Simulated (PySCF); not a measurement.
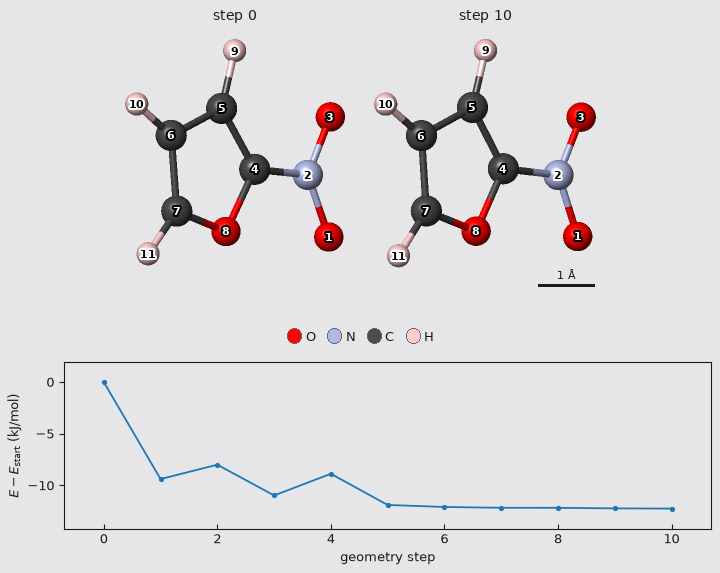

First and last geometry of a relaxation of C4H3NO3, with the history of the run. A ball-and-stick model, seen from a free direction.

The start comes from GFN2-xTB. Its atoms were then displaced at random by about 0.01 Å.

These are results of PySCF 2.14.0, density-fitted response routines, PBE0-D3(BJ)/def2-SVP geometry optimisation, gas phase, not measurements. 

Read the history and describe the run.

Answer. It converged. Over 10 geometry steps the energy falls by 12.2 kJ/mol. H11 moves most after the best rigid fit: 0.042 Å. Largest moves by element: H 0.042 Å, C 0.040 Å, O 0.029 Å, N 0.015 Å. Among the contacts that change: N2–C4 1.377 → 1.431 Å, O1–N2 1.237 → 1.209 Å, C4–C5 1.390 → 1.365 Å, C5–C6 1.402 → 1.423 Å. Among the angles between lasting bonds that change: C5–C4–O8 108.7° → 112.0°, C6–C7–H11 130.1° → 133.2°, C4–C5–C6 107.2° → 104.7°. Cost: 80 s on 1 thread of AMD EPYC 7R43 64-Core Processor (shared host).
